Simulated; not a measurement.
# What Pb2C (model cell, started as cuprite) distorts into

Which phase does Pb2C (model cell, started as cuprite) fall into along its unstable mode, and how much energy does it gain?

Calculated with an electronic-structure code; DFT PBEsol, scalar-relativistic, plane waves, PAW.

The structure was built from a prototype and need not be the compound's stable phase.

## (1) Starting point

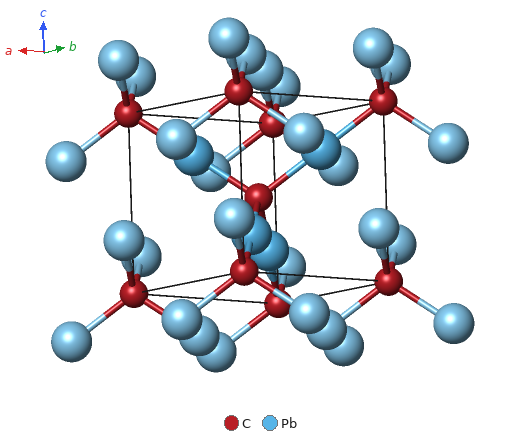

The cell as given, from a free direction (carbon red, lead blue). Some periodic images of atoms are drawn too.

## (2) Phonons on a q mesh

The cell comes from relaxations at this level that are not shown. Stability and thermal properties need the whole zone. Linear response on a 2×2×2 q mesh gives force constants as far as a supercell of that size would.

Input file input.yaml:

```yaml
crystal:
  lattice:
    - [5.3121165119, 0.0, 0.0]
    - [0.0, 5.3121165119, 0.0]
    - [0.0, 0.0, 5.3121165119]
  atoms:
    - { symbol: C, position: [0.0, 0.0, 0.0] }
    - { symbol: C, position: [0.5, 0.5, 0.5] }
    - { symbol: Pb, position: [0.25, 0.25, 0.25] }
    - { symbol: Pb, position: [0.75, 0.75, 0.25] }
    - { symbol: Pb, position: [0.75, 0.25, 0.75] }
    - { symbol: Pb, position: [0.25, 0.75, 0.75] }
kpoints:
  mp_grid: { grid: [6, 6, 6] }
hamiltonian:
  xc: pbesol
scf:
  occupations: { method: methfessel_paxton, width: 0.15 }
output:
  eigenvalues: true
phonons:
  method: dfpt
  qmesh: [2, 2, 2]
  temperatures: { t_max: 1000, t_step: 50 }
  qpath:
    path:
      - [[0.0, 0.0, 0.0], [0.0, 0.5, 0.0], [0.5, 0.5, 0.0], [0.0, 0.0, 0.0], [0.5, 0.5, 0.5], [0.0, 0.5, 0.0]]
      - [[0.5, 0.5, 0.5], [0.5, 0.5, 0.0]]
    npoints: 10
```

Command:

```console
$ dft run input.yaml --threads 8 --pin off --max-ram 14336MiB --backend cpu --events-out ev --progress --plain --runs-dir out
```

Numbers of over 12 decimals in the logs are rounded to 6 here.

The log of the run:

```text
Warning: phonons: the dynamical matrix that this run interpolates holds no multipole term above the dipole-dipole one, and a site of this crystal is no centre of inversion, so its interpolated transverse optical and acoustic branches and sound speeds can stay off near Gamma, and the density of states and the thermodynamics with them. What a run solves at a wave vector of phonons.qpoints, Gamma apart, where the deck admits one, is free of this, and under fd what a larger phonons.supercell samples
Engine: dft, aarch64-unknown-linux-gnu
Pseudopotentials: kind: paw
Pseudopotential: C, paw, valence charge 4, recommended cutoff 420 eV (normal), C.paw
Pseudopotential: Pb, paw, valence charge 14, recommended cutoff 420 eV (normal), Pb.paw
Functional definition: PBEsol
  exchange = pbesol_x
  correlation = pbesol_c
Crystal: 6 atoms, lattice volume = 149.900 Å³
Basis set: ecut = 420 eV, 2945 PW (Γ), exchange–correlation on 72×72×72 points (8 copies of the dense FFT grid, shifted against one another)
Bands: 39, of which v1, the nominal top of the filled ones, is band 32 counted from 1 (31 counted from 0)
Symmetry: 48 space group operations
k-points: 20 of 216
Non-local potential: C, projectors of the file, l = 0: 2, l = 1: 2, l = 2: 1
Non-local potential: Pb, projectors of the file, l = 0: 2, l = 1: 2, l = 2: 2, l = 3: 2
PAW form: soft (Blöchl's): semilocal exchange-correlation on the pseudo side does not see the compensation charge
PAW frozen core: C, regenerated for the run's functional, and the local potential with it (the file was generated under x = pbe(κ = 0.804, μ = 0.219515), c = pbe(β = 0.066725))
PAW frozen core: Pb, regenerated for the run's functional, and the local potential with it (the file was generated under x = pbe(κ = 0.804, μ = 0.219515), c = pbe(β = 0.066725))
PAW one-centre angular grid: C, 110 points (default); XC on 64 Gauss nodes
PAW one-centre angular grid: Pb, 590 points (default); XC on 64 Gauss nodes
Initial density: superposition of atomic densities (neutral atoms: chi_scale 0, normalization atom), corrected by the library's trained network
Initial wavefunctions: pseudopotential atomic-orbital guess
Functional: x = pbesol(κ = 0.804, μ = 0.123457), c = pbesol(β = 0.046)
SCF iter   1: F=—  HF=-47504.247954 eV  |F-HF|=—  |Δ(HF+E_count)|=         —  Δρ=1.11e-2  dr2=3.35e-1  ethr=1.77e-3  ⟨swp⟩=9.7  Hψ=3668  notcnv=0
preconditioner: auto → Resta (q_TF=auto, 2.367 Å⁻¹)  ε∞=3.7  [insulator: Δε(μ)=0.137 eV  Ē_g=14.640 eV  σ=0.150 eV  W_gap=0.59  n_scr=32 (ndim 8)  ℏωp=24.3 eV  f_vac=0.000  D(μ)=3.03/eV (n_scr^D=18)  ε∞_Penn≈3.7]
SCF iter   2: F=—  HF=-47504.187937 eV  |F-HF|=—  |Δ(HF+E_count)|=   6.00e-2  S|Δr|=    0.00e0  Δρ=3.50e-3  dr2=3.39e-2  ethr=5.24e-4  ⟨swp⟩=1.6  Hψ=979  notcnv=0
preconditioner: auto → Kerker (q_TF=auto, 2.367 Å⁻¹)  [metal: Δε(μ)=0.020 eV  Ē_g=14.636 eV  σ=0.150 eV  W_gap=0.11  n_scr=32 (ndim 8)  ℏωp=24.3 eV  f_vac=0.000  D(μ)=4.08/eV (n_scr^D=26)]
SCF iter   3: F=—  HF=-47504.182442 eV  |F-HF|=—  |Δ(HF+E_count)|=   5.50e-3  S|Δr|=    0.00e0  Δρ=6.97e-4  dr2=3.67e-4  ethr=5.30e-5  ⟨swp⟩=2.0  Hψ=919  notcnv=0
SCF iter   4: F=—  HF=-47504.182615 eV  |F-HF|=—  |Δ(HF+E_count)|=   1.73e-4  S|Δr|=    0.00e0  Δρ=2.08e-4  dr2=1.30e-4  ethr=5.73e-7  ⟨swp⟩=2.6  Hψ=1112  notcnv=0
SCF iter   5: F=—  HF=-47504.182598 eV  |F-HF|=—  |Δ(HF+E_count)|=   1.70e-5  S|Δr|=    0.00e0  Δρ=3.15e-5  dr2=1.65e-6  ethr=2.04e-7  ⟨swp⟩=2.0  Hψ=938  notcnv=0
SCF iter   6: F=—  HF=-47504.182598 eV  |F-HF|=—  |Δ(HF+E_count)|=   7.14e-7  S|Δr|=    0.00e0  Δρ=8.13e-6  dr2=1.79e-7  ethr=2.58e-9  ⟨swp⟩=2.5  Hψ=1309  notcnv=0
SCF iter   7: F=—  HF=-47504.182598 eV  |F-HF|=—  |Δ(HF+E_count)|=   1.96e-8  S|Δr|=    0.00e0  Δρ=1.82e-6  dr2=5.80e-9  ethr=2.79e-10  ⟨swp⟩=2.0  Hψ=947  notcnv=0
SCF iter   8: F=—  HF=-47504.182598 eV  |F-HF|=—  |Δ(HF+E_count)|=   1.31e-9  S|Δr|=    0.00e0  Δρ=6.50e-7  dr2=9.28e-10  ethr=9.07e-12  ⟨swp⟩=3.4  Hψ=1638  notcnv=0
SCF iter   9: F=—  HF=-47504.182598 eV  |F-HF|=—  |Δ(HF+E_count)|=  1.46e-10  S|Δr|=    0.00e0  Δρ=1.11e-7  dr2=1.83e-11  ethr=1.45e-12  ⟨swp⟩=2.0  Hψ=932  notcnv=0
SCF iter  10: F=-47504.182598 eV  HF=-47504.182598 eV  |F-HF|=0.00e0  |Δ(HF+E_count)|=  7.28e-12  S|Δr|=    0.00e0  Δρ=3.84e-8  dr2=2.29e-12  ethr=1.00e-12  ⟨swp⟩=12.8  Hψ=4506  notcnv=0
SCF 1 converged in 10 iterations: F = -47504.182598 eV  dr2 = 2.29e-12
  greatest PAW one-centre occupation: 0.979 electrons in one spin orbital (limit 2), on the Pb atom at site 5 (counted from 0), in its partial waves of l = 2
Initial density: read from a saved state, or passed on in memory by an earlier SCF of this step, an earlier step, the calling program or the single point that the run made first
iter 1 solved again at ethr=2.26e-7 eV; its pass at ethr=3.10e-3 eV (dr2=1.45e-4 eV) is discarded
SCF iter   1: F=—  HF=-47504.182598 eV  |F-HF|=—  |Δ(HF+E_count)|=         —  Δρ=2.95e-7  dr2=1.55e-10  ethr=2.26e-7  ⟨swp⟩=4.2  Hψ=6143  notcnv=0
eigensolver tolerance schedule: the retry pair's looser diagonalisation over-reported the residual by 933522.66 of it (diagonalisation noise at an unbounded share of the residual, at the tolerance the schedule requests for it); recorded, not acted on — ethr = c·dr2/N_el stays at c = 1.0e-1
preconditioner: auto → Kerker (q_TF=auto, 2.367 Å⁻¹)  [metal: Δε(μ)=0.038 eV  Ē_g=14.638 eV  σ=0.150 eV  W_gap=0.21  n_scr=32 (ndim 8)  ℏωp=24.3 eV  f_vac=0.000  D(μ)=4.43/eV (n_scr^D=26)]
SCF iter   2: F=—  HF=-47504.182598 eV  |F-HF|=—  |Δ(HF+E_count)|=   8.07e-8  S|Δr|=    0.00e0  Δρ=1.51e-7  dr2=2.96e-11  ethr=1.00e-12  ⟨swp⟩=5.0  Hψ=2597  notcnv=0
SCF iter   3: F=—  HF=-47504.182598 eV  |F-HF|=—  |Δ(HF+E_count)|=  1.46e-11  S|Δr|=    0.00e0  Δρ=1.00e-7  dr2=1.32e-11  ethr=1.00e-12  ⟨swp⟩=7.5  Hψ=2448  notcnv=0
SCF iter   4: F=-47504.182598 eV  HF=-47504.182598 eV  |F-HF|=1.46e-11  |Δ(HF+E_count)|=  7.28e-12  S|Δr|=    0.00e0  Δρ=2.63e-8  dr2=1.09e-12  ethr=1.00e-12  ⟨swp⟩=2.5  Hψ=1519  notcnv=0
SCF 2 converged in 4 iterations: F = -47504.182598 eV  dr2 = 1.09e-12
phonons: the bands overlap, so this run is a metal and interpolates without the dipole-dipole term. If the crystal is really an insulator or semiconductor, its LO-TO splitting is missing
NSCF: frozen V_eff on 20 k-points
NSCF: frozen V_eff on 68 k-points
DFPT response loops at q = (0, 0, 0) (fractional): preconditioner auto → Kerker (q_TF=auto, 2.367 Å⁻¹) (partly filled bands, converged f_vac=0.000); β = 1.00, the filter's whole step (`scf.mixing.beta` (0.50) is not read by the response loops under this deck's `scf.mixing.preconditioner`; to damp them name `kerker` or `kerker_dos`, under which they read `scf.mixing.beta`, and type it under 1.00, their step now; both keys bind the ground state too); Broyden in place of MSR1
NSCF: frozen V_eff on 224 k-points
DFPT response loops at q = (0, 0, -0.5) (fractional): mixed as the last ones told, above
NSCF: frozen V_eff on 224 k-points
DFPT response loops at q = (0, -0.5, -0.5) (fractional): mixed as the last ones told, above
NSCF: frozen V_eff on 136 k-points
DFPT response loops at q = (-0.5, -0.5, -0.5) (fractional): mixed as the last ones told, above
SCF converged after 10 iterations
Stability not checked: this state was not tested for a lower state beside it, because cold or Methfessel-Paxton smearing, or corrected tetrahedra, fill the levels in a way that the test cannot read (fill_not_monotonic; see scf.lower_state_search)
Free energy (F): -47504.182598 eV
Harris-Foulkes:  -47504.182598 eV  (|F-HF|=0.00e0)
Internal energy: -47504.173435 eV  (E = F + TS)
E sigma→0 (E₀):  -47504.180308 eV
Entropy (-TS):   -0.009163 eV (-1.527 meV/atom)
Fermi energy:    9.055357 eV
--- Per-component energies (eV) ---
  E_band       = -222.457916
  E_kinetic    = 1321.132690
  E_local      = -4666.187050  (includes V_loc(G=0)·N_el)
  E_nonlocal   = 1465.544050
  E_hartree    = 1831.174273
  E_xc         = -964.257084
  E_vxc        = -640.720960  (∫ρ·V_xc dr)
  E_paw        = -41218.684579  (= ΣΔE_a)
  E_vpaw       = -1364.575349  (= ΣTr[D̂ρ^β])
  E_aug_tail   = 0.000177  (compensation charges beyond the density's cutoff)
  E_ewald      = -5273.186580
  E_core_change = 0.290667  (= ΣΔE_core)
  E_smearing   = -0.009163  (= −TS)
  E_closure    = 0.000000  (closes the sum)
  Σ components = -47504.182598   (vs F -47504.182598, Δ=0.00e0)
--- Band table (eV; the first three rows and the last of 20) ---
  k-point 0: bands = [... 28 lower, 5.6044, 6.4786, 6.4786, 10.4548, 10.4548, 10.4548, 10.8743, 10.8743, ... 3 higher]
  k-point 1: bands = [... 28 lower, 6.4486, 6.6575, 6.9642, 9.8998, 9.8998, 10.2469, 10.2534, 11.2753, ... 3 higher]
  k-point 2: bands = [... 28 lower, 7.1825, 7.6105, 8.2036, 9.0980, 9.5106, 9.5106, 9.6376, 11.0742, ... 3 higher]
  k-point 19: bands = [... 28 lower, 6.7560, 8.7619, 8.7619, 8.7619, 10.2924, 10.2924, 10.2924, 12.5108, ... 3 higher]
--- Phonons (Γ-DFPT): 2 representative perturbations + reference (Σ response iterations 7) ---
  ASR residual: 3.105e-5 → 0.000e0 eV/Å²; symmetrization residual: 1.555e-6 eV/Å²
  ASR residual per site (eV/Å²): 2.45e-5 2.45e-5 3.10e-5 3.10e-5 3.10e-5 3.10e-5
  Γ frequencies (cm⁻¹): -101.02 -101.02 -101.02 -76.38 -76.38 -76.38 -44.56 -44.56 -44.56 -41.34 -41.34 0.00 0.00 0.00 137.79 353.23 353.23 353.23
--- Phonons (arbitrary-q DFPT): 4 irreducible q on the 2×2×2 mesh ---
  q = [0.0000, 0.0000, 0.0000] (star 1, of the zone-centre solve; hermiticity 6.70e-7, symmetrization 8.71e-13): -101.02 -101.02 -101.02 -76.38 -76.38 -76.38 -44.56 -44.56 -44.56 -41.34 -41.34 0.00 0.00 0.00 137.79 353.23 353.23 353.23
  q = [0.0000, 0.0000, -0.5000] (star 3, 4 solved perturbations in 284 linear systems a pass and spin channel, the states on 112 of 216 k-point pairs; hermiticity 7.82e-7, symmetrization 9.69e-9): -84.21 -84.21 -52.34 -52.34 -50.85 -50.85 -49.27 -49.27 29.50 29.50 61.73 61.73 95.02 95.02 308.64 308.64 407.80 407.80
  q = [0.0000, -0.5000, -0.5000] (star 3, 4 solved perturbations in 284 linear systems a pass and spin channel, the states on 112 of 216 k-point pairs; hermiticity 5.10e-7, symmetrization 4.40e-9): -278.53 -278.53 -59.00 -59.00 -45.33 -45.33 -40.52 -40.52 28.03 28.03 42.88 42.88 86.94 86.94 275.92 275.92 383.61 383.61
  q = [-0.5000, -0.5000, -0.5000] (star 1, 2 solved perturbations in 108 linear systems a pass and spin channel, the states on 68 of 216 k-point pairs; hermiticity 4.53e-7, symmetrization 6.02e-9): -92.95 -92.95 -92.95 -40.72 -40.72 -40.72 -37.37 -37.37 30.57 30.57 30.57 139.85 253.06 253.06 253.06 341.96 341.96 341.96
  sum rule: each row above includes the acoustic sum rule's correction from the zone centre's row sums; it moved no ω² by more than (0.74 cm⁻¹)²
  mesh force constants: q→R imaginary residual 3.41e-17; ASR residual 3.105e-5 → 0.000e0 eV/Å²; symmetrization residual 6.217e-15 eV/Å²
  interpolated dispersion: 62 rows × 18 modes
  density of states and harmonic sums: on the 12×12×12 q-mesh, interpolated from the force constants of a 2×2×2 supercell (no non-analytic term)
  largest difference from the sums on the solved wave vectors: F 1.77e-1 eV, S 2.32e-4 and C_V 6.76e-5 eV/K
  zero-point energy: 0.104013 eV/cell   skipped modes (ω ≤ 0): 693, of them read as no rigid motion or as one in doubt: 690 (8.098e0 modes/cell left out, lowest -278.53 cm⁻¹)   left out of the sums: 4.50e-1 of the cell's modes: C_V's classical limit lies that fraction below 3 k_B per atom; for a crystal, a wire or a layer, F and S can be off by more, and a phonons.interpolated_qmesh denser along its periods is the remedy for the sampling
```

Run time: 89 s. Hardware: 8 threads of Arm Neoverse V2, shared host; peak memory 2 GiB.

The column dr2 measures how far the density is from self-consistency, as an energy; F and HF (Harris–Foulkes) agree once it is small.

Numbers from this step:

```yaml
volume_per_atom: 24.98 Å³
gap_on_the_k_mesh: 0 eV
sum_rule_residual_before_enforcement: 3.10e-5 eV/Å²
lowest_frequency_on_the_path: -278.5 cm⁻¹
point_group: m-3m
highest_frequency_on_the_path_or_at_a_solved_wavevector: 418.3 cm⁻¹
highest_optical_mode_at_the_zone_centre_no_lo_to_term: 353.2 cm⁻¹
lowest_optical_zone_centre_mode: -101.0 cm⁻¹
lowest_mode_on_the_q_mesh_acoustic_modes_at_gamma_apart: -278.5 cm⁻¹
```

Frequencies (cm⁻¹) solved at each irreducible wavevector; negative means imaginary. Frequencies by wavevector, by row:

| q in reciprocal lattice units | star | mode 1 | mode 2 | mode 3 | mode 4 | mode 16 | mode 17 | mode 18 |
| --- | --- | --- | --- | --- | --- | --- | --- | --- |
| 0 0 0 | 1 | -101 | -101 | -101 | -76.4 | 353.2 | 353.2 | 353.2 |
| 0 0 -0.5 | 3 | -84.2 | -84.2 | -52.3 | -52.3 | 308.6 | 407.8 | 407.8 |
| 0 -0.5 -0.5 | 3 | -278.5 | -278.5 | -59 | -59 | 275.9 | 383.6 | 383.6 |
| -0.5 -0.5 -0.5 | 1 | -93 | -93 | -93 | -40.7 | 342 | 342 | 342 |

Interpolated from a 2×2×2 q mesh. The phonon branches at the labelled points (cm⁻¹):

| point | branch 1 | branch 2 | branch 3 | branch 4 | branch 15 | branch 16 | branch 17 | branch 18 |
| --- | --- | --- | --- | --- | --- | --- | --- | --- |
| Γ | -101 | -101 | -101 | -76 | 138 | 353 | 353 | 353 |
| X | -84 | -84 | -52 | -52 | 309 | 309 | 408 | 408 |
| M | -278 | -278 | -59 | -59 | 276 | 276 | 384 | 384 |
| Γ | -101 | -101 | -101 | -76 | 138 | 353 | 353 | 353 |
| R | -93 | -93 | -93 | -41 | 253 | 342 | 342 | 342 |
| X | -84 | -84 | -52 | -52 | 309 | 309 | 408 | 408 |
| jump to R | -93 | -93 | -93 | -41 | 253 | 342 | 342 | 342 |
| M | -278 | -278 | -59 | -59 | 276 | 276 | 384 | 384 |

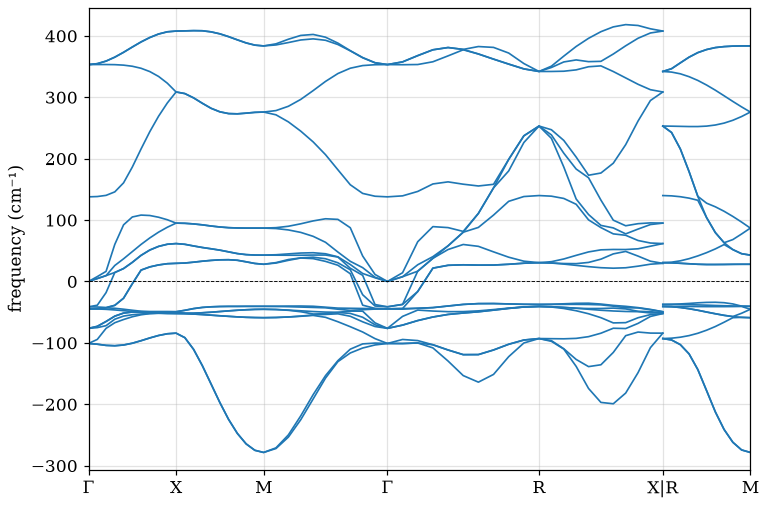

Phonon branches along the path.

Symmetry leaves 4 wavevectors to solve. The lowest mode among them, the acoustic zeros apart, lies at q = (0, -0.5, -0.5) and is imaginary, 278.5i cm⁻¹, so the energy falls along it.

## (3) The mode frozen in, largest atomic shift 0 Å

The mode followed lies at Γ with frequency 101.0i cm⁻¹ and is 3-fold degenerate, one of the unstable modes though not the softest. At small amplitude the distorted cell has space group no. 12 by a symmetry search on the positions. The undistorted cell that holds it gives the zero of energy on the same k mesh.

input.yaml, the sections that differ from step 2:

```yaml
output:
  forces: true
  stress: true
  eigenvalues: true
# crystal, kpoints, hamiltonian, scf: as in step 2
# phonons: removed
```

The log of the run:

```text
[...]
Crystal: 6 atoms, lattice volume = 149.900 Å³
Basis set: ecut = 420 eV, 2945 PW (Γ), exchange–correlation on 72×72×72 points (8 copies of the dense FFT grid, shifted against one another)
Bands: 39, of which v1, the nominal top of the filled ones, is band 32 counted from 1 (31 counted from 0)
Symmetry: 48 space group operations
[...]
k-points: 20 of 216
[...]
k-point 0: bands = [... 28 lower, 5.6045, 6.4787, 6.4787, 10.4549, 10.4549, 10.4549, 10.8743, 10.8743, ... 3 higher]
  k-point 1: bands = [... 28 lower, 6.4487, 6.6575, 6.9642, 9.8999, 9.8999, 10.2469, 10.2534, 11.2753, ... 3 higher]
  k-point 2: bands = [... 28 lower, 7.1826, 7.6105, 8.2036, 9.0981, 9.5106, 9.5106, 9.6376, 11.0742, ... 3 higher]
  k-point 19: bands = [... 28 lower, 6.7561, 8.7619, 8.7619, 8.7619, 10.2925, 10.2925, 10.2925, 12.5108, ... 3 higher]
[key lines of the parts left out:]
SCF converged after 7 iterations
Free energy (F): -47504.182598 eV
Fermi energy:    9.055378 eV
P = ⅓ Tr σ = -0.0009 GPa (-0.009 kbar)
```

It took 1.1 s on 8 threads; peak memory 0.61 GiB; 7.3 s of CPU time.

This step gave:

```
pressure                         : -8.56e-4 GPa
energy from the undistorted cell : 0 meV/atom
```

The run ends at a pressure of 0.00 GPa.

## (4) The mode frozen in, largest atomic shift 0.04 Å

The atoms are moved along the unstable eigenvector, the largest shift by 0.04 Å, with the cell fixed.

input.yaml, as its differences from that of step 3:

```diff
@@ -6,4 +6,4 @@
   atoms:
-    - { symbol: C, position: [0.0, 0.0, 0.0] }
-    - { symbol: C, position: [0.5, 0.5, 0.5] }
+    - { symbol: C, position: [0.0021718839, 0.0068750322, -0.0021718839] }
+    - { symbol: C, position: [0.4978281161, 0.4931249678, 0.5021718839] }
     - { symbol: Pb, position: [0.25, 0.25, 0.25] }
```

The log of the run:

```text
[...]
Crystal: 6 atoms, lattice volume = 149.900 Å³
Basis set: ecut = 420 eV, 2945 PW (Γ), exchange–correlation on 72×72×72 points (8 copies of the dense FFT grid, shifted against one another)
Bands: 39, of which v1, the nominal top of the filled ones, is band 32 counted from 1 (31 counted from 0)
Symmetry: 4 space group operations
[...]
k-points: 68 of 216
[...]
k-point 0: bands = [... 28 lower, 5.6908, 6.4787, 6.4874, 10.2786, 10.4839, 10.6218, 10.8674, 10.8733, ... 3 higher]
  k-point 1: bands = [... 28 lower, 6.4559, 6.6618, 6.9664, 9.8332, 9.9273, 10.2497, 10.2981, 11.2761, ... 3 higher]
  k-point 2: bands = [... 28 lower, 7.1829, 7.6159, 8.2047, 9.0893, 9.4349, 9.5498, 9.6963, 11.0615, ... 3 higher]
  k-point 67: bands = [... 28 lower, 6.7623, 8.6318, 8.7430, 8.9203, 10.1602, 10.3179, 10.4232, 12.5099, ... 3 higher]
[key lines of the parts left out:]
SCF converged after 6 iterations
Free energy (F): -47504.182856 eV
Fermi energy:    9.054556 eV
P = ⅓ Tr σ = 0.0201 GPa (0.201 kbar)
```

Run time: 2.8 s. Hardware: 8 threads; peak memory 0.75 GiB.

Numbers from this step:

```
pressure                         : 0.02008 GPa
energy from the undistorted cell : -0.247 meV/atom
```

The energy, extrapolated to zero smearing, is -0.25 meV/atom against the undistorted cell.

The run ends at a pressure of 0.02 GPa, with forces up to 0.0043 eV/Å.

## (5) Energy along the mode, all amplitudes (two of the runs are shown above)

An imaginary frequency means negative curvature, so the energy should fall and then rise again as anharmonic terms take over.

Numbers from this step:

```yaml
depth_at_the_lowest_point_sampled: 0.247 meV/atom
largest_atomic_shift_at_that_point: 0.04 Å
```

Energy from the parent against largest shift of an atom, one sign:

| largest shift of an atom, one sign (Å) | energy from the parent (meV/atom) |
| --- | --- |
| 0.0000 | 0 |
| 0.0400 | -0.247 |
| 0.0800 | 0 |
| 0.1400 | 2.27 |
| 0.2200 | 4.8 |

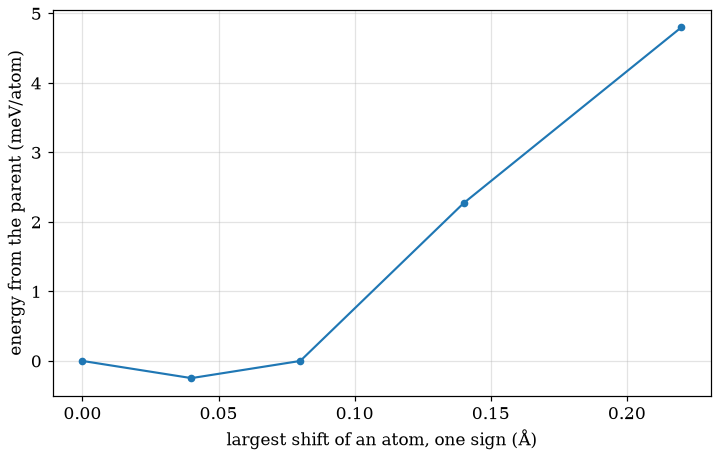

Energy from the parent against largest shift of an atom, one sign.

Displacement at unit largest shift by atom:

| atom | x (Å) | y (Å) | z (Å) | size |
| --- | --- | --- | --- | --- |
| C1 | 0.288 | 0.913 | -0.288 | 1.000 |
| C2 | -0.288 | -0.913 | 0.288 | 1.000 |
| Pb3 | 0.000 | 0.000 | 0.000 | 0.000 |
| Pb4 | 0.000 | 0.000 | 0.000 | 0.000 |
| Pb5 | 0.000 | 0.000 | 0.000 | 0.000 |
| Pb6 | 0.000 | 0.000 | 0.000 | 0.000 |

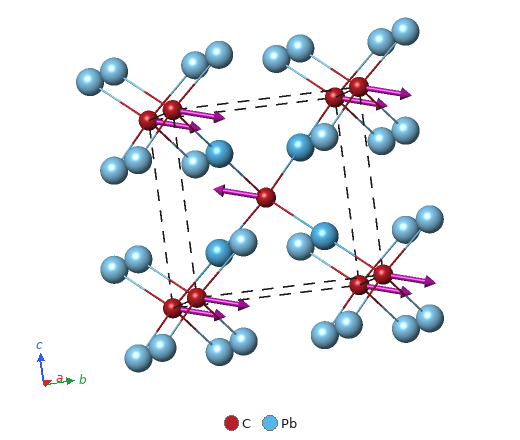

Displacement at unit largest shift as arrows, the longest 1.000 Å. Some periodic images of atoms are drawn too.

The lowest of the steps tried is at 0.04 Å, 0.247 meV/atom below the parent; the bottom of the well need not coincide with a step.

(Part 1 of 2 ends here.)

[Logs are printed without paths, hosts, clocks, repeated set-up lines and the standing remarks that a program may print on its own settings, such as how far it seeks lower states.]

[Hosts, paths, dates, database ids (printed as entryN), source tags and the programs' standing remarks are cut or masked in the printed files.]
